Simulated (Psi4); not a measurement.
# C4H6O3 (acetic anhydride): PBE0/6-31G(d) (spherical functions)

Aim: the vertical ionisation energy of C4H6O3 (acetic anhydride) at PBE0/6-31G* (spherical functions), from 2 runs. 

Program for the calculation: Psi4 1.11.

2 further runs of the same task are left out: 2 set aside as unsound or not needed.

### 1 Starting point

The species is C4H6O3 (13 atoms), meant as a singlet with charge 0. As SMILES, `CC(=O)OC(C)=O`. Geometry: relaxed at PBE0-D4/def2-TZVP. This is one conformer, not always the lowest.

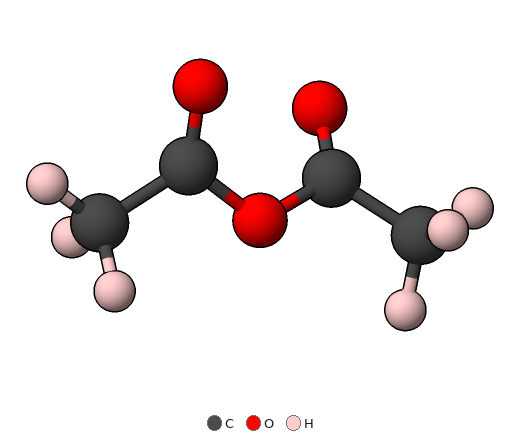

Viewed from a chosen angle; carbon dark grey, oxygen red, hydrogen pink.

### 2 The energy at PBE0/6-31G(d) (spherical functions)

File c4h6o3.inp:

```
memory 1.6 GB

molecule {
  0 1
  C      1.62130943    -1.37339626     3.95759673
  C      1.72212631    -1.30789835     1.13995839
  O      3.25066909    -2.28993232    -0.17822007
  O     -0.33060759     0.00644397     0.19804330
  C     -0.15546777     1.27734148    -2.07845307
  C     -2.68465832     1.39393758    -3.32068344
  O      1.75495086     2.19319724    -2.82003830
  H     -0.25112570    -1.95998614     4.59118411
  H      3.06010910    -2.65311879     4.67321712
  H      1.94906352     0.53078627     4.68614284
  H     -2.60047102     2.64397251    -4.94860691
  H     -3.22682074    -0.50606866    -3.92070928
  H     -4.10907718     2.04470256    -1.97941253
  units bohr
  symmetry c1
}

set {
  puream               true
  e_convergence        1e-09
  d_convergence        1e-08
  scf_type             pk
  dft_radial_points    99
  dft_spherical_points 590
}

e_tot, wfn = energy("pbe0/6-31G*", return_wfn=True)
oeprop(wfn, "QUADRUPOLE", "DIPOLE", "LOWDIN_CHARGES", title="PBE0")
```

The run is started by

```sh
psi4 -i c4h6o3.inp -o c4h6o3.out -n 1
```

c4h6o3.out:

```text
[...]
  Running in c1 symmetry.
[...]
  Nuclear repulsion =  303.855528338836393
[...]
  Multiplicity = 1
[...]
  Nalpha       = 27
  Nbeta        = 27
[...]
    Number of basis functions: 110
[...]
   @RKS iter   1:  -380.94483794452424   -3.54660e-01   8.26783e-03 ADIIS/DIIS
[...]
   @RKS iter  12:  -381.30014145708941   -3.58114e-12   9.65133e-09 DIIS
[...]
    Orbital Energies [Eh]
    ---------------------
    Doubly Occupied:
       1A    -19.279415     2A    -19.224179     3A    -19.224166
       4A    -10.375298     5A    -10.375278     6A    -10.242577
       7A    -10.242569     8A     -1.164827     9A     -1.095776
      10A     -1.054770    11A     -0.812164    12A     -0.776912
      13A     -0.673679    14A     -0.532794    15A     -0.520655
      16A     -0.520498    17A     -0.501657    18A     -0.468587
      19A     -0.460105    20A     -0.445301    21A     -0.428039
      22A     -0.415062    23A     -0.405701    24A     -0.384662
      25A     -0.336011    26A     -0.307852    27A     -0.286907
[...]
  @RKS Final Energy:  -381.30014145708941
   => Energetics <=
    Nuclear Repulsion Energy =            303.8555283388363932
    One-Electron Energy =               -1122.4797201465137277
    Two-Electron Energy =                 474.7592603359923942
    DFT Exchange-Correlation Energy =     -37.4352099854044837
    Empirical Dispersion Energy =           0.0000000000000000
    VV10 Nonlocal Energy =                  0.0000000000000000
    Total Energy =                       -381.3001414570894099
[...]
 Multipole Moments:
 ------------------------------------------------------------------------------------
     Multipole            Electronic (a.u.)      Nuclear  (a.u.)        Total (a.u.)
 ------------------------------------------------------------------------------------
 L = 1.  Multiply by 2.5417464519 to convert [e a0] to [Debye]
 Dipole X            :          3.5151441           -4.7680315           -1.2528874
 Dipole Y            :         -0.0681844            0.0923199            0.0241355
 Dipole Z            :         -2.1055705            2.8560312            0.7504607
 Magnitude           :                                                    1.4606507
 L = 2.  Multiply by 1.3450342976 to convert [e a0^2] to [Debye ang]
 Quadrupole XX       :       -241.8205367          211.7105933          -30.1099434
 Quadrupole XY       :         98.9569888          -99.0947928           -0.1378040
[...]
```

It took 25 s on 1 thread of Intel Xeon 6975P-C (Granite Rapids), shared host; peak memory 0.57 GiB.

### 3 The doublet cation: energy and gradient at UPBE0/6-31G(d) (spherical functions)

File run.py:

```python
import psi4

psi4.set_memory('1600 MB')
psi4.set_num_threads(1)
psi4.set_output_file('run.log', False)

molecule = psi4.geometry("""
1 2
C      0.857960    -0.726770     2.094270
C      0.911310    -0.692110     0.603240
O      1.720180    -1.211780    -0.094310
O     -0.174950     0.003410     0.104800
C     -0.082270     0.675940    -1.099870
C     -1.420660     0.737640    -1.757230
O      0.928680     1.160590    -1.492300
H     -0.132890    -1.037180     2.429550
H      1.619340    -1.403970     2.472960
H      1.031400     0.280880     2.479800
H     -1.376110     1.399130    -2.618690
H     -1.707560    -0.267800    -2.074750
H     -2.174430     1.082010    -1.047460
units angstrom
symmetry c1
""")

psi4.set_options({
    'basis': '6-31G*',
    'reference': 'uks',
    'puream': True,
    'e_convergence': 1e-09,
    'd_convergence': 1e-08,
    'scf_type': 'pk',
    'dft_radial_points': 99,
    'dft_spherical_points': 590,
    'maxiter': 100,
})

e_tot, wfn = psi4.gradient('PBE0', molecule=molecule, return_wfn=True)
psi4.oeprop(wfn, 'QUADRUPOLE', 'MAYER_INDICES', 'DIPOLE', title='PBE0')
print('gradient / Eh bohr^-1')
print(e_tot.np.round(6))
print(f'energy = {wfn.energy():.10f} Eh')
```

The run is started by

```sh
python run.py
```

run.log, cut to the lines that bear on the results:

```text
[...]
  Running in c1 symmetry.
[...]
  Nuclear repulsion =  303.855528391444523
[...]
  Multiplicity = 2
[...]
  Nalpha       = 27
  Nbeta        = 26
[...]
    Number of basis functions: 110
[...]
   @UKS iter   1:  -380.71244932125023   -1.22272e-01   6.41335e-03 DIIS/ADIIS
[...]
   @UKS iter  15:  -380.93256693465406   -1.15961e-11   6.93345e-09 DIIS
[...]
   @S^2 Observed:                7.587874327E-01
[...]
  @UKS Final Energy:  -380.93256693465406
   => Energetics <=
    Nuclear Repulsion Energy =            303.8555283914445226
    One-Electron Energy =               -1109.5296373025091725
    Two-Electron Energy =                 461.8567211749814874
    DFT Exchange-Correlation Energy =     -37.1151791985708925
    Empirical Dispersion Energy =           0.0000000000000000
    VV10 Nonlocal Energy =                  0.0000000000000000
    Total Energy =                       -380.9325669346540622
[...]
  -Total Gradient:
     Atom            X                  Y                   Z
    ------   -----------------  -----------------  -----------------
       1       -0.003430633961     0.008351116613    -0.008559068521
       2        0.029031316613    -0.018910379117    -0.013851375646
       3       -0.019774638746     0.002418561544     0.017128286058
       4       -0.009792013041     0.000210047725     0.005864952526
       5        0.026448753092     0.017788890799    -0.019393665373
       6        0.005678052551    -0.008380487836     0.007208737576
       7       -0.024495548655    -0.001548788860     0.009394362120
       8        0.002771127350     0.001521819426     0.001863560485
       9       -0.001489927133     0.001398622194    -0.000789888158
      10       -0.001475649008    -0.004071337387     0.002808634925
      11       -0.000046214030    -0.001375274354     0.001720286789
      12       -0.003050469064     0.004168344217    -0.000090506810
[...]
```

Standard output:

```text
gradient / Eh bohr^-1
[[-3.4310e-03  8.3510e-03 -8.5590e-03]
 [ 2.9031e-02 -1.8910e-02 -1.3851e-02]
 [-1.9775e-02  2.4190e-03  1.7128e-02]
 [-9.7920e-03  2.1000e-04  5.8650e-03]
 [ 2.6449e-02  1.7789e-02 -1.9394e-02]
 [ 5.6780e-03 -8.3800e-03  7.2090e-03]
 [-2.4496e-02 -1.5490e-03  9.3940e-03]
 [ 2.7710e-03  1.5220e-03  1.8640e-03]
 [-1.4900e-03  1.3990e-03 -7.9000e-04]
 [-1.4760e-03 -4.0710e-03  2.8090e-03]
 [-4.6000e-05 -1.3750e-03  1.7200e-03]
 [-3.0500e-03  4.1680e-03 -9.1000e-05]
 [-3.7800e-04 -1.5710e-03 -3.3020e-03]]
energy = -380.9325669347 Eh
```

Wall time 53 s (1 thread of Intel Xeon 6975P-C (Granite Rapids), shared host); peak memory 0.57 GiB.

### 4 Outcome

Level: PBE0/6-31G* (spherical functions).

| quantity | value |
| --- | --- |
| singlet C4H6O3: total energy | -381.30014 Eh |
| singlet C4H6O3: dipole moment | 3.71 D |
| singlet C4H6O3: HOMO energy | -7.81 eV |
| singlet C4H6O3: LUMO energy | -0.40 eV |
| singlet C4H6O3: HOMO–LUMO gap | 7.41 eV |
| doublet cation: total energy | -380.93257 Eh |
| doublet cation: HOMO energy (highest over α and β) | -14.17 eV |
| doublet cation: LUMO energy (lowest over α and β) | -12.19 eV |
| doublet cation: ⟨S²⟩ | 0.759 |
| doublet cation: largest force on an atom | 1.919 eV/Å |
| vertical ionisation energy (to the doublet cation) | 10.002 eV |

**Reading.** Removing an electron at fixed nuclei costs 10.00 eV (231 kcal/mol). −ε(HOMO) before ionisation, 7.81 eV, is 2.20 eV below this ionisation energy.
